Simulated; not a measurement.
# BeBi2C2: what a guessed cell relaxes into

The task: take a trial cell of BeBi2C2 to zero force and stress.

Method: DFT PBE, scalar-relativistic, plane waves, PAW.

## Step 1: Starting point

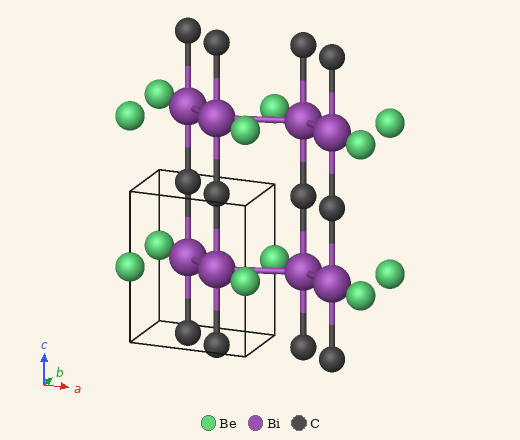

The starting structure, seen slightly off an axis (beryllium green, bismuth purple, carbon dark grey). 2×1×2 cells are drawn. Atoms on the faces are drawn again on the opposite ones.

Coordinates:

```
Be Bi C
1.0
     4.88034    0.00000    0.00000
    -2.44017    4.22650    0.00000
     0.00000    0.00000    4.87210
Be Bi C
1 2 2
Cartesian
  0.0000 0.0000 2.4360
  0.0000 2.8177 2.4360
  2.4402 1.4088 2.4360
  0.0000 2.8177 0.0000
  2.4402 1.4088 0.0000
```

A structure generator made this guess: random cell by space group and Wyckoff sites (P6/mmm, No. 191). Its size is a rough estimate.

## Step 2: A first look at the guess

File input.yaml:

```yaml
crystal:
  lattice:
    - [4.88034475, 0.0, 0.0]
    - [-2.44017237, 4.22650253, 0.0]
    - [0.0, 0.0, 4.87209763]
  atoms:
    - { symbol: Be, position: [0.0, 0.0, 0.5] }
    - { symbol: Bi, position: [0.33333333, 0.66666667, 0.5] }
    - { symbol: Bi, position: [0.66666667, 0.33333333, 0.5] }
    - { symbol: C, position: [0.33333333, 0.66666667, 0.0] }
    - { symbol: C, position: [0.66666667, 0.33333333, 0.0] }
basis:
  ecutwfc: 420
kpoints:
  mp_grid: { grid: [6, 6, 4] }
hamiltonian:
  xc: pbe
scf:
  occupations: { method: gaussian, width: 0.1 }
  lower_state_search: "off"
output:
  forces: true
  stress: true
  eigenvalues: true
```

On the command line:

```console
dft run input.yaml --threads 1 --pin off --max-ram 2560MiB --backend cpu --events-out ev --progress --plain --runs-dir out
```

Standard output (excerpt; [...] marks lines left out):

```text
Warning: RAYON_NUM_THREADS=1 ignored (pool sized by the plan → 1); use --threads N
[...]
Pseudopotentials: kind: paw
Pseudopotential: Be, paw, valence charge 2, recommended cutoff 420 eV (normal), Be.paw
Pseudopotential: Bi, paw, valence charge 15, recommended cutoff 420 eV (normal), Bi.paw
Pseudopotential: C, paw, valence charge 4, recommended cutoff 420 eV (normal), C.paw
Functional definition: PBE
[...]
Crystal: 5 atoms, lattice volume = 100.496 Å³
Basis set: ecut = 420 eV, 2027 PW (Γ), exchange–correlation on 72×72×72 points (8 copies of the dense FFT grid, shifted against one another)
Bands: 25, of which v1, the nominal top of the filled ones, is band 20 counted from 1 (19 counted from 0)
Symmetry: 24 space group operations
Space group: P6/mmm (ITA 191), of the structure as read, at distance tolerance 4.6e-5 Å
k-points: 21 of 144
[...]
SCF iter   1: F=—  HF=-25373.957884 eV  |F-HF|=—  |Δ(HF+E_count)|=         —  Δρ=2.57e-3  dr2=1.14e-2  ethr=1.77e-3  ⟨swp⟩=6.7  Hψ=2559  notcnv=0
[...]
SCF iter   6: F=-25373.958071 eV  HF=-25373.958071 eV  |F-HF|=1.33e-8  |Δ(HF+E_count)|=   4.72e-7  Δρ=4.09e-6  dr2=2.11e-8  ethr=2.50e-10  ⟨swp⟩=7.7  Hψ=2364  notcnv=0
[...]
SCF converged after 6 iterations
Free energy (F): -25373.958071 eV
[...]
E sigma→0 (E₀):  -25373.947242 eV
Entropy (-TS):   -0.021659 eV (-4.332 meV/atom)
Fermi energy:    8.411625 eV
[...]
--- Forces (eV/Å), atoms counted from 1 ---
  atom   1  Be    -0.00000000     0.00000000     0.00000000
  atom   2  Bi    -0.00000000     0.00000000     0.00000000
  atom   3  Bi     0.00000000     0.00000000     0.00000000
  atom   4  C      0.00000000     0.00000000     0.00000000
  atom   5  C     -0.00000000    -0.00000000     0.00000000
[...]
--- Stress (GPa, compression-positive) ---
       14.045586       0.000000       0.000000
        0.000000      14.045586       0.000000
        0.000000       0.000000      -4.601517
  P = ⅓ Tr σ = 7.8299 GPa (78.299 kbar)
--- Band table (eV; the first three rows and the last of 21) ---
  k-point 0: bands = ["-14.9683", "-14.9683", "-14.9233", "-14.7585", "-14.7585", "-14.6821", "-14.6821", "-14.5158", "-14.5158", "-14.4602", "-6.1331", "-1.0526", "0.2758", "3.0485", "3.8003", "4.5789", "4.5789", "5.9476", "6.7300", "6.7300", "7.9476", "8.5304", "8.5304", "10.3371", "10.3371"]
[...]
```

It took 3.4 s on 1 thread of Arm Neoverse V1, shared host; peak memory 0.36 GiB.

From the probe: pressure 7.8 GPa, largest force 0.00 eV/Å, gap on this mesh none (metal). A guess like this is first relaxed loosely on the coarse mesh.

## Step 3: Rough relaxation on the coarse mesh

Changes to input.yaml since step 2:

```diff
@@ -24 +24,6 @@
   eigenvalues: true
+relax:
+  adjacent_minimum: "off"
+  f_tol: 0.04
+  max_steps: 70
+  cell: { stress_tol: 0.4 }
```

On the command line:

```console
dft run input.yaml --threads 1 --pin off --max-ram 2560MiB --backend cpu --events-out ev --progress --plain --runs-dir out
```

Standard output:

```text
Warning: RAYON_NUM_THREADS=1 ignored (pool sized by the plan → 1); use --threads N
Engine: dft, aarch64-unknown-linux-gnu
[... 5 set-up lines as earlier in the session ...]
  parameter kappa = 0.804
  parameter beta = 0.06672455060314922
  exchange = pbe_x(kappa = kappa, mu = beta*pi^2/3)
  correlation = pbe_c(beta = beta)
Crystal: 5 atoms, lattice volume = 100.496 Å³
Basis set: ecut = 420 eV, 2027 PW (Γ), exchange–correlation on 72×72×72 points (8 copies of the dense FFT grid, shifted against one another)
Bands: 25, of which v1, the nominal top of the filled ones, is band 20 counted from 1 (19 counted from 0)
[... 2 set-up lines as earlier in the session ...]
k-points: 21 of 144
Non-local potential: Be, projectors of the file, l = 0: 2, l = 1: 2, l = 2: 1
Non-local potential: Bi, projectors of the file, l = 0: 2, l = 1: 2, l = 2: 2, l = 3: 2
Non-local potential: C, projectors of the file, l = 0: 2, l = 1: 2, l = 2: 1
PAW form: soft (Blöchl's): semilocal exchange-correlation on the pseudo side does not see the compensation charge
PAW one-centre angular grid: Be, 110 points (default); XC on 64 Gauss nodes
PAW one-centre angular grid: Bi, 590 points (default); XC on 64 Gauss nodes
PAW one-centre angular grid: C, 110 points (default); XC on 64 Gauss nodes
Initial density: superposition of atomic densities (neutral atoms: chi_scale 0, normalization atom), corrected by the library's trained network
Initial wavefunctions: pseudopotential atomic-orbital guess
Functional: x = pbe(κ = 0.804, μ = 0.2195149727645171), c = pbe(β = 0.06672455060314922)
SCF iter   1: F=—  HF=-25373.957881 eV  |F-HF|=—  |Δ(HF+E_count)|=         —  Δρ=2.57e-3  dr2=1.14e-2  ethr=1.77e-3  ⟨swp⟩=6.7  Hψ=2555  notcnv=0
preconditioner: auto → LDOS  [metal: Δε(μ)=0.014 eV  Ē_g=16.098 eV  σ=0.100 eV  W_gap=0.08  n_scr=20 (ndim 8)  ℏωp=23.4 eV  f_vac=0.034  D(μ)=4.20/eV (n_scr^D=28)  β→1.0]
SCF iter   2: F=—  HF=-25373.958640 eV  |F-HF|=—  |Δ(HF+E_count)|=   7.59e-4  Δρ=1.20e-3  dr2=3.81e-3  ethr=2.84e-5  ⟨swp⟩=2.4  Hψ=979  notcnv=0
SCF iter   3: F=—  HF=-25373.958207 eV  |F-HF|=—  |Δ(HF+E_count)|=   4.34e-4  Δρ=5.33e-4  dr2=2.41e-4  ethr=9.51e-6  ⟨swp⟩=3.0  Hψ=942  notcnv=0
SCF iter   4: F=—  HF=-25373.958099 eV  |F-HF|=—  |Δ(HF+E_count)|=   1.07e-4  Δρ=1.18e-4  dr2=2.24e-5  ethr=6.04e-7  ⟨swp⟩=2.0  Hψ=921  notcnv=0
SCF iter   5: F=—  HF=-25373.958071 eV  |F-HF|=—  |Δ(HF+E_count)|=   2.86e-5  Δρ=1.81e-5  dr2=3.05e-7  ethr=5.60e-8  ⟨swp⟩=2.9  Hψ=917  notcnv=0
SCF iter   6: F=-25373.958071 eV  HF=-25373.958071 eV  |F-HF|=1.33e-8  |Δ(HF+E_count)|=   4.72e-7  Δρ=4.10e-6  dr2=2.13e-8  ethr=2.50e-10  ⟨swp⟩=7.7  Hψ=2349  notcnv=0
SCF 1 converged in 6 iterations: F = -25373.958071 eV  dr2 = 2.13e-8
relax step   1: F+E_penalty+E_count = -25373.95807127 eV  Δ(F+E_penalty+E_count) = +0.000e0 eV  max|allowed force component| = 3.479e-16 eV/Å  Δτ_max = 0.0000 Å  P = +7.830 GPa  Ω = 100.496 Å³  (6 SCF iters, dr2 threshold 1.00e-7 eV, accepted)
Crystal: 5 atoms, lattice volume = 109.116 Å³
Basis set: ecut = 420 eV, 2123 PW (Γ), exchange–correlation on 72×72×72 points (8 copies of the dense FFT grid, shifted against one another)
Initial density: handed on by an earlier stage of this run
Initial wavefunctions: those handed on with the density
iter 1 solved again at ethr=2.20e-4 eV; its pass at ethr=3.10e-3 eV (dr2=8.80e-2 eV) is discarded
SCF iter   1: F=—  HF=-25374.533593 eV  |F-HF|=—  |Δ(HF+E_count)|=         —  Δρ=5.54e-3  dr2=8.62e-2  ethr=2.20e-4  ⟨swp⟩=1.0  Hψ=3566  notcnv=0
preconditioner: auto → LDOS  [metal: Δε(μ)=0.020 eV  Ē_g=6.974 eV  σ=0.100 eV  W_gap=0.11  n_scr=20 (ndim 8)  ℏωp=15.9 eV  f_vac=0.044  D(μ)=3.31/eV (n_scr^D=20)  β→1.0]
SCF iter   2: F=—  HF=-25374.518270 eV  |F-HF|=—  |Δ(HF+E_count)|=   1.53e-2  Δρ=1.16e-3  dr2=1.60e-3  ethr=2.15e-4  ⟨swp⟩=2.1  Hψ=689  notcnv=0
SCF iter   3: F=—  HF=-25374.518747 eV  |F-HF|=—  |Δ(HF+E_count)|=   4.77e-4  Δρ=4.30e-4  dr2=2.39e-4  ethr=3.99e-6  ⟨swp⟩=2.1  Hψ=946  notcnv=0
SCF iter   4: F=—  HF=-25374.518701 eV  |F-HF|=—  |Δ(HF+E_count)|=   4.62e-5  Δρ=1.24e-4  dr2=1.43e-5  ethr=5.97e-7  ⟨swp⟩=2.0  Hψ=935  notcnv=0
SCF iter   5: F=—  HF=-25374.518701 eV  |F-HF|=—  |Δ(HF+E_count)|=   4.11e-7  Δρ=2.12e-5  dr2=8.63e-7  ethr=3.59e-8  ⟨swp⟩=2.0  Hψ=936  notcnv=0
SCF iter   6: F=-25374.518702 eV  HF=-25374.518702 eV  |F-HF|=1.32e-9  |Δ(HF+E_count)|=   2.18e-7  Δρ=3.03e-6  dr2=1.06e-8  ethr=1.25e-9  ⟨swp⟩=6.9  Hψ=2226  notcnv=0
SCF 2 converged in 6 iterations: F = -25374.518702 eV  dr2 = 1.06e-8
relax step   2: F+E_penalty+E_count = -25374.51870161 eV  Δ(F+E_penalty+E_count) = -5.606e-1 eV  max|allowed force component| = 1.591e-16 eV/Å  Δτ_max = 0.0000 Å  P = +2.211 GPa  Ω = 109.116 Å³  energy of the carried Pulay correction = -6.691e-3 eV  (6 SCF iters, dr2 threshold 5.00e-7 eV, accepted)
Crystal: 5 atoms, lattice volume = 112.706 Å³
Basis set: ecut = 420 eV, 2169 PW (Γ), exchange–correlation on 72×72×72 points (8 copies of the dense FFT grid, shifted against one another)
iter 1 solved again at ethr=3.54e-5 eV; its pass at ethr=3.10e-3 eV (dr2=1.41e-2 eV) is discarded
SCF iter   1: F=—  HF=-25374.589789 eV  |F-HF|=—  |Δ(HF+E_count)|=         —  Δρ=2.28e-3  dr2=1.47e-2  ethr=3.54e-5  ⟨swp⟩=2.5  Hψ=3400  notcnv=0
preconditioner: auto → LDOS  [metal: Δε(μ)=0.020 eV  Ē_g=6.842 eV  σ=0.100 eV  W_gap=0.11  n_scr=20 (ndim 8)  ℏωp=15.6 eV  f_vac=0.044  D(μ)=4.01/eV (n_scr^D=26)  β→1.0]
SCF iter   2: F=—  HF=-25374.587806 eV  |F-HF|=—  |Δ(HF+E_count)|=   1.98e-3  Δρ=5.87e-4  dr2=3.87e-4  ethr=3.54e-5  ⟨swp⟩=2.0  Hψ=588  notcnv=0
SCF iter   3: F=—  HF=-25374.587865 eV  |F-HF|=—  |Δ(HF+E_count)|=   5.89e-5  Δρ=2.14e-4  dr2=8.71e-5  ethr=9.67e-7  ⟨swp⟩=2.1  Hψ=899  notcnv=0
SCF iter   4: F=—  HF=-25374.587854 eV  |F-HF|=—  |Δ(HF+E_count)|=   1.08e-5  Δρ=4.94e-5  dr2=2.63e-6  ethr=2.18e-7  ⟨swp⟩=2.1  Hψ=925  notcnv=0
SCF iter   5: F=-25374.587853 eV  HF=-25374.587853 eV  |F-HF|=8.29e-8  |Δ(HF+E_count)|=   4.06e-7  Δρ=9.26e-6  dr2=1.20e-7  ethr=1.25e-9  ⟨swp⟩=7.1  Hψ=2522  notcnv=0
SCF 3 converged in 5 iterations: F = -25374.587853 eV  dr2 = 1.20e-7
relax step   3: F+E_penalty+E_count = -25374.58785343 eV  Δ(F+E_penalty+E_count) = -6.915e-2 eV  max|allowed force component| = 3.516e-16 eV/Å  Δτ_max = 0.0000 Å  P = +0.787 GPa  Ω = 112.706 Å³  energy of the carried Pulay correction = -9.342e-3 eV  (5 SCF iters, dr2 threshold 5.00e-7 eV, accepted)
Crystal: 5 atoms, lattice volume = 115.253 Å³
Basis set: ecut = 420 eV, 2265 PW (Γ), exchange–correlation on 72×72×72 points (8 copies of the dense FFT grid, shifted against one another)
iter 1 solved again at ethr=3.63e-6 eV; its pass at ethr=3.10e-3 eV (dr2=1.45e-3 eV) is discarded
SCF iter   1: F=—  HF=-25374.595694 eV  |F-HF|=—  |Δ(HF+E_count)|=         —  Δρ=8.15e-4  dr2=1.55e-3  ethr=3.63e-6  ⟨swp⟩=2.4  Hψ=3467  notcnv=0
preconditioner: auto → LDOS  [metal: Δε(μ)=0.014 eV  Ē_g=6.778 eV  σ=0.100 eV  W_gap=0.08  n_scr=20 (ndim 8)  ℏωp=15.5 eV  f_vac=0.046  D(μ)=4.13/eV (n_scr^D=26)  β→1.0]
SCF iter   2: F=—  HF=-25374.595538 eV  |F-HF|=—  |Δ(HF+E_count)|=   1.56e-4  Δρ=2.22e-4  dr2=7.41e-5  ethr=3.63e-6  ⟨swp⟩=2.0  Hψ=630  notcnv=0
SCF iter   3: F=—  HF=-25374.595560 eV  |F-HF|=—  |Δ(HF+E_count)|=   2.17e-5  Δρ=8.97e-5  dr2=1.12e-5  ethr=1.85e-7  ⟨swp⟩=2.0  Hψ=944  notcnv=0
SCF iter   4: F=—  HF=-25374.595557 eV  |F-HF|=—  |Δ(HF+E_count)|=   2.35e-6  Δρ=2.38e-5  dr2=7.23e-7  ethr=2.80e-8  ⟨swp⟩=2.0  Hψ=937  notcnv=0
SCF iter   5: F=-25374.595557 eV  HF=-25374.595557 eV  |F-HF|=2.39e-8  |Δ(HF+E_count)|=   6.21e-8  Δρ=6.84e-6  dr2=9.02e-8  ethr=1.25e-9  ⟨swp⟩=6.0  Hψ=2254  notcnv=0
SCF 4 converged in 5 iterations: F = -25374.595557 eV  dr2 = 9.02e-8
relax step   4: F+E_penalty+E_count = -25374.59555723 eV  Δ(F+E_penalty+E_count) = -7.704e-3 eV  max|allowed force component| = 1.119e-16 eV/Å  Δτ_max = 0.0000 Å  P = -0.149 GPa  Ω = 115.253 Å³  energy of the carried Pulay correction = -1.113e-2 eV  (5 SCF iters, dr2 threshold 5.00e-7 eV, accepted)
Basis set: ecut = 420 eV, 2265 PW (Γ), exchange–correlation on 72×72×64 points (8 copies of the dense FFT grid, shifted against one another)
Initial wavefunctions: pseudopotential atomic-orbital guess (no wavefunctions were taken with the density)
iter 1 solved again at ethr=5.10e-6 eV; its pass at ethr=3.10e-3 eV (dr2=2.04e-3 eV) is discarded
SCF iter   1: F=—  HF=-25374.606218 eV  |F-HF|=—  |Δ(HF+E_count)|=         —  Δρ=1.06e-3  dr2=1.96e-4  ethr=5.10e-6  ⟨swp⟩=2.9  Hψ=3790  notcnv=0
preconditioner: auto → LDOS  [metal: Δε(μ)=0.017 eV  Ē_g=6.774 eV  σ=0.100 eV  W_gap=0.10  n_scr=20 (ndim 8)  ℏωp=15.5 eV  f_vac=0.043  D(μ)=4.13/eV (n_scr^D=26)  β→1.0]
SCF iter   2: F=—  HF=-25374.617346 eV  |F-HF|=—  |Δ(HF+E_count)|=   1.11e-2  Δρ=9.68e-5  dr2=1.27e-5  ethr=4.89e-7  ⟨swp⟩=2.0  Hψ=731  notcnv=0
SCF iter   3: F=—  HF=-25374.617398 eV  |F-HF|=—  |Δ(HF+E_count)|=   5.21e-5  Δρ=2.02e-5  dr2=1.02e-6  ethr=3.16e-8  ⟨swp⟩=2.0  Hψ=710  notcnv=0
SCF iter   4: F=—  HF=-25374.617426 eV  |F-HF|=—  |Δ(HF+E_count)|=   2.77e-5  Δρ=7.66e-6  dr2=1.18e-7  ethr=2.54e-9  ⟨swp⟩=2.3  Hψ=787  notcnv=0
SCF iter   5: F=—  HF=-25374.617426 eV  |F-HF|=—  |Δ(HF+E_count)|=   3.39e-8  Δρ=3.38e-6  dr2=1.47e-8  ethr=2.95e-10  ⟨swp⟩=2.0  Hψ=952  notcnv=0
SCF iter   6: F=-25374.617426 eV  HF=-25374.617426 eV  |F-HF|=3.27e-10  |Δ(HF+E_count)|=   3.14e-9  Δρ=9.92e-7  dr2=1.48e-9  ethr=8.00e-12  ⟨swp⟩=5.4  Hψ=2222  notcnv=0
SCF 5 converged in 6 iterations: F = -25374.617426 eV  dr2 = 1.48e-9
relax step   5: F+E_penalty+E_count = -25374.61742588 eV  Δ(F+E_penalty+E_count) = -2.187e-2 eV  max|allowed force component| = 1.305e-16 eV/Å  Δτ_max = 0.0000 Å  P = +0.046 GPa  Ω = 115.253 Å³  stress off target by 2.99e-1 GPa  SCF on the basis re-selected at this cell (its energy is not comparable with the rows above)  (6 SCF iters)
basis re-selected at this cell: Δ(F+E_penalty+E_count) = -2.187e-2 eV, ΔP = +0.194 GPa vs the last step (what re-selecting the basis moved, of the pressure what is left beyond the Pulay correction that the steps carried, after the strain that the cell walked since its last selection, with what the two solves' SCF thresholds leave and, on support functions, any second-order correction that the steps lacked; it is no measure of the basis error at this ecutwfc). The dense FFT grid was sized anew with the basis: this SCF ran on 36×36×32 points, the steps before it on 36×36×36, so part of this shift can come from that change (see relax.cell in the input reference). This SCF's stress stands 2.99e-1 GPa from its target on what of the cell is left free (relax.cell.stress_tol is 4.00e-1 GPa) and its largest allowed force component is 1.30e-16 eV/Å (relax.f_tol is 4.00e-2 eV/Å): within both
SCF converged after 6 iterations
Free energy (F): -25374.617426 eV
Harris-Foulkes:  -25374.617426 eV  (|F-HF|=3.27e-10)
Internal energy: -25374.596636 eV  (E = F + TS)
E sigma→0 (E₀):  -25374.607031 eV
Entropy (-TS):   -0.020790 eV (-4.158 meV/atom)
Fermi energy:    6.758436 eV
--- Per-component energies (eV) ---
  E_band       = -289.944290
  E_kinetic    = 771.669281
  E_local      = -3971.234787  (includes V_loc(G=0)·N_el)
  E_nonlocal   = 1184.645473
  E_hartree    = 1361.728106
  E_xc         = -407.924234
  E_vxc        = -414.416706  (∫ρ·V_xc dr)
  E_paw        = -21582.166135  (= ΣΔE_a)
  E_vpaw       = -584.062037  (= ΣTr[D̂ρ^β])
  E_aug_tail   = -0.000890  (compensation charges beyond the density's cutoff)
  E_ewald      = -2731.313450
  E_smearing   = -0.020790  (= −TS)
  E_closure    = -0.000000  (closes the sum)
  Σ components = -25374.617426   (vs F -25374.617426, Δ=0.00e0)
--- Forces (eV/Å), atoms counted from 1 ---
  atom   1  Be     0.00000000    -0.00000000     0.00000000
  atom   2  Bi    -0.00000000    -0.00000000    -0.00000000
  atom   3  Bi     0.00000000     0.00000000     0.00000000
  atom   4  C      0.00000000    -0.00000000     0.00000000
  atom   5  C     -0.00000000     0.00000000    -0.00000000
  max |Σ_I F_I| component: 4.63e-18 eV/Å
--- Stress (GPa, compression-positive) ---
        0.217969       0.000000      -0.000000
        0.000000       0.217969       0.000000
       -0.000000       0.000000      -0.298890
  P = ⅓ Tr σ = 0.0457 GPa (0.457 kbar)
--- Band table (eV; the first three rows and the last of 21) ---
  k-point 0: bands = ["-16.1720", "-16.1720", "-16.1281", "-16.0210", "-16.0210", "-16.0124", "-16.0124", "-15.9030", "-15.9030", "-15.9018", "-6.7534", "-3.4475", "-0.6259", "1.8256", "1.9826", "3.2917", "3.2917", "3.8483", "5.2771", "5.2771", "5.8320", "7.3414", "7.3414", "8.5098", "8.5098"]
  k-point 1: bands = ["-16.1719", "-16.1719", "-16.1215", "-16.0227", "-16.0227", "-16.0123", "-16.0123", "-15.9041", "-15.9041", "-15.8950", "-6.4836", "-3.0941", "-2.3007", "-0.1057", "3.6181", "3.6181", "4.3256", "5.5348", "5.5348", "6.1185", "6.4564", "6.6064", "6.6064", "8.0955", "8.0955"]
  k-point 2: bands = ["-16.1719", "-16.1719", "-16.1149", "-16.0243", "-16.0243", "-16.0123", "-16.0123", "-15.9052", "-15.9052", "-15.8881", "-6.0931", "-3.4458", "-2.1367", "-1.8376", "4.1376", "4.1376", "5.7458", "5.7458", "5.9025", "5.9036", "5.9036", "7.5684", "7.5684", "7.5919", "8.0607"]
  k-point 20: bands = ["-16.3042", "-16.1720", "-16.1720", "-16.0391", "-15.9657", "-15.9657", "-15.9188", "-15.9188", "-15.8909", "-15.8681", "-4.5643", "-4.5643", "-2.7087", "-2.7087", "1.5702", "4.8157", "5.8803", "5.8803", "6.7319", "6.7319", "8.1336", "8.4752", "8.6927", "8.6927", "9.0772"]
--- Relaxed structure (4 steps of the walk, 4 accepted, 1 SCFs on fresh bases) ---
  F+E_penalty+E_count = -25374.61742588 eV   max|allowed force component| = 1.305e-16 eV/Å   (the final SCF, on the basis selected at the relaxed cell)
  cell:  # Å, volume = 115.2525 Å³
    - [5.278171504324926, -3.1220680440724216e-9, 0.0]
    - [-2.639085749458673, 4.571030609837546, 0.0]
    - [0.0, 0.0, 4.776973015965228]
  atoms:
    - { symbol: Be, position: [-4.310842452337661e-34, -7.290869695558448e-35, 0.5000000000000001] }
    - { symbol: Bi, position: [0.3333333333333333, 0.6666666666666667, 0.5000000000000001] }
    - { symbol: Bi, position: [0.6666666666666667, 0.33333333333333337, 0.5000000000000001] }
    - { symbol: C, position: [0.3333333333333333, 0.6666666666666667, 0.0] }
    - { symbol: C, position: [0.6666666666666667, 0.33333333333333337, 0.0] }
```

Run time: 19 s. Hardware: 1 thread of Arm Neoverse V1, shared host; peak memory 0.38 GiB.

The steps of the relaxation:

| step | E - E(step 1) (eV/cell) | largest force component (eV/Å) | pressure (GPa) | volume (Å³) |
| --- | --- | --- | --- | --- |
| 1 | 0.0000 | 0.0000 | 7.83 | 100.50 |
| 2 | -0.5606 | 0.0000 | 2.21 | 109.12 |
| 3 | -0.6298 | 0.0000 | 0.79 | 112.71 |
| 4 | -0.6375 | 0.0000 | -0.15 | 115.25 |
| 5 | -0.6594 | 0.0000 | 0.05 | 115.25 |

Step 1 is the start. Step 5 repeats the geometry before it on a plane-wave basis chosen anew for that cell, so its energy need not be comparable with the rows above.

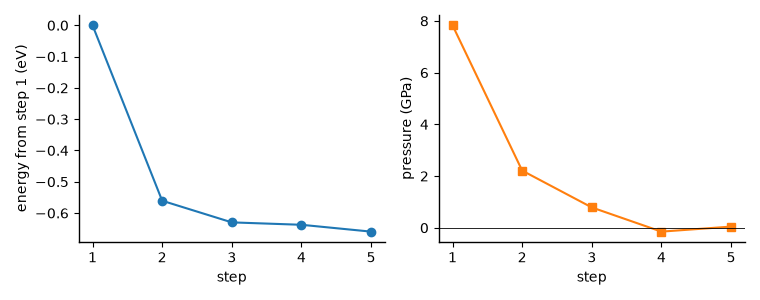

Energy and pressure along the relaxation.

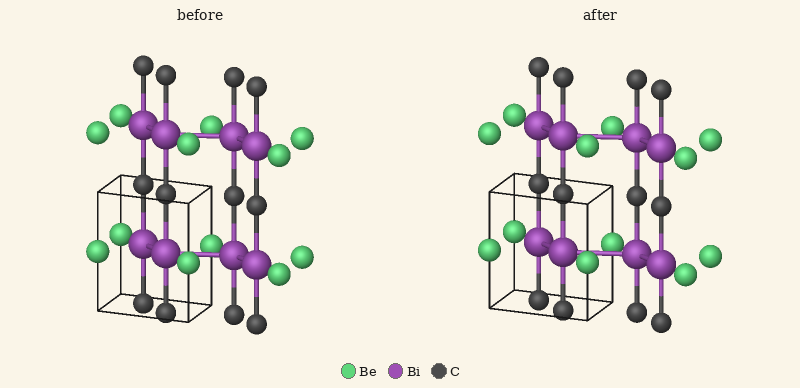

Before and after, at one scale.

|  | before | after | change |
| --- | --- | --- | --- |
| a (Å) | 4.880 | 5.278 | +8.2 % |
| b (Å) | 4.880 | 5.278 | +8.2 % |
| c (Å) | 4.872 | 4.777 | -2.0 % |
| volume (Å³/atom) | 20.10 | 23.05 | +14.7 % |
| shortest distance (Å) | 2.436 | 2.388 | -2.0 % |
| space group (0.01 Å) | P6/mmm | P6/mmm | same |

The run keeps the 24 symmetry operations of the start, so it could not have lowered the symmetry.

(Continued in part 2 of 2.)
